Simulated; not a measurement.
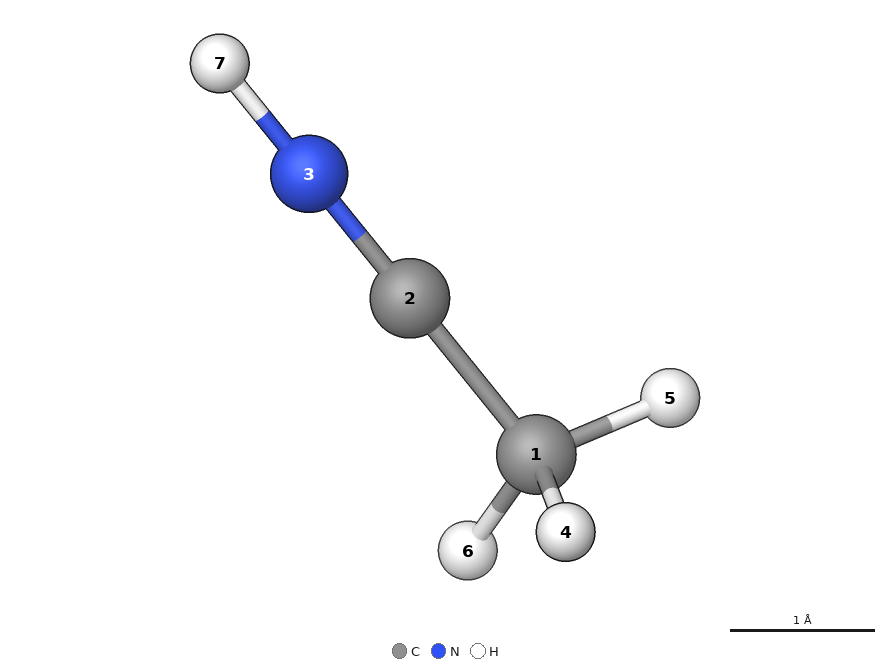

Atoms carry their numbers in the input. Charge +1, singlet. Computed geometry: PBE0-D4/def2-TZVP optimisation. No frequency run is at hand to confirm it as a minimum.

Estimate the angles C2–C1–H4, H4–C1–H5, C1–C2–N3, C2–N3–H7.

```
   angle  degrees
C2–C1–H4    109.0
H4–C1–H5    110.0
C1–C2–N3    180.0
C2–N3–H7    180.0
```

The PBE0-D4/def2-TZVP relaxation behind this (7 atoms in its input) took 7.5 s of wall time on 2 threads of Arm Neoverse V2. The host was shared, and the program was a development build.
